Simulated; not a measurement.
System: Sc2CF2 MXene under Ta2CO2 MXene, AA'.

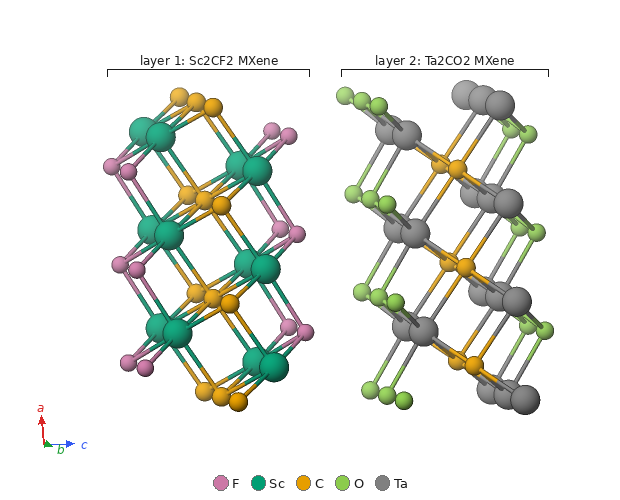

The structure (fluorine pink, scandium teal, carbon orange, oxygen green, tantalum grey). Bonds to atoms that aren't drawn are left out. 3×2×1 cells are drawn. Some periodic images of atoms are drawn too.

The cell holds 10 atoms: 2 F, 2 Sc, 2 C, 2 O and 2 Ta. Cell: a = 3.169 Å, b = 3.169 Å, c = 29.846 Å, α = 90.0°, β = 90.0°, γ = 120.0°. Regions: layer 1: Sc2CF2 MXene, 5 atoms (2 F, 2 Sc and 1 C); layer 2: Ta2CO2 MXene, 5 atoms (2 O, 2 Ta and 1 C). Vacuum lies along c.

```xyz
10
Lattice="3.1694 0.0000 0.0000 -1.5847 2.7448 0.0000 0.0000 0.0000 29.8464" Properties=species:S:1:pos:R:3
F     0.0000    1.8299    9.0000
Sc    1.5847    0.9149   10.1785
C     0.0000    0.0000   11.4567
Sc    0.0000    1.8299   12.7391
F     1.5847    0.9149   13.8954
O     0.0000    0.0000   16.2665
Ta    1.5847    0.9149   17.3246
C     0.0000    1.8299   18.5545
Ta    0.0000    0.0000   19.7859
O     1.5847    0.9149   20.8464
```

Level of theory: plane-wave DFT, PBE-D3(BJ), built-in PAW. Settings: cutoff 420 eV, 18×18×1 k-mesh, smearing width 0.05 eV, 2 layers, stack of Sc2CF2 MXene under Ta2CO2 MXene, upper layer turned by 180°. The main runs have no spin polarisation; a magnetic state could lie lower and would change these results. Spin-orbit coupling is left out, which matters for the bands of elements this heavy.

Predict the electronic bands.

An even count of 82 valence electrons could fill 41 bands, but bands overlap in energy here, so the system is a metal. Of the bands kept, 2 cross the Fermi level on this path.

The electronic bands at the labelled points (eV, zero at the Fermi level):

```tsv
point	band 38	band 39	band 40	band 41	band 42	band 43	band 44	band 45
Γ	-1.84	-0.63	-0.63	-0.08	-0.08	0.36	1.77	1.77
M	-2.59	-1.59	-1.34	-0.49	0.73	1.66	2.48	2.80
K	-2.10	-2.10	-1.37	0.56	1.08	1.09	2.76	3.10
Γ	-1.84	-0.63	-0.63	-0.08	-0.08	0.36	1.77	1.77
```

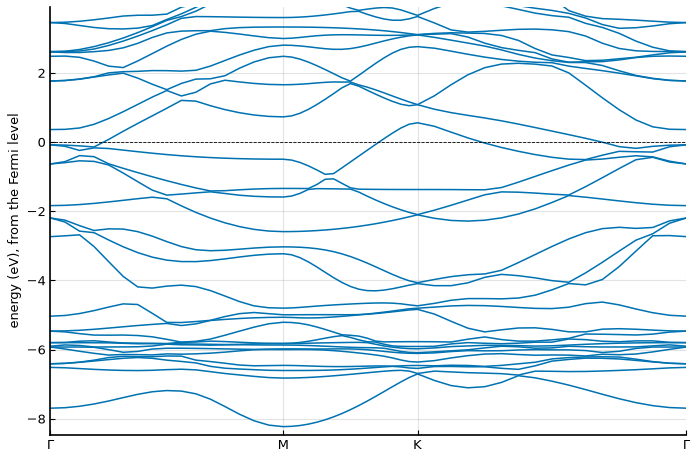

Electronic bands along the path.

Measured cost of this study's runs, whether or not they are used above (PBE-D3(BJ), ScTaCOF, 10 atoms, cutoff 420 eV), all on 4 threads of Arm Neoverse V2, shared host:

| run | k-mesh | runs | wall time |
| --- | --- | --- | --- |
| cell relaxation | 12×12×1 | 1 | 2.4 min |
| SCF, bands and DOS | 18×18×1 | 2 | 47 to 56 s each |
| SCF and bands | 18×18×1 | 4 | 30 to 31 s each |
| relaxation of atoms | 12×12×1 | 2 | 26 to 27 s each |
| SCF and bands (altered settings) | 18×18×1 | 1 | 31 s |

[Logs are printed without paths, hosts, clocks, repeated set-up lines and the standing remarks that a program may print on its own settings, such as how far it seeks lower states.]

[Hosts, paths, dates, database ids (printed as entryN), source tags and the programs' standing remarks are cut or masked in the printed files.]

[Maps of the electrostatic potential energy from the program leave out the sawtooth potential of an applied field or a dipole correction, so their vacuum need not be flat; planar profiles and work functions include it.]
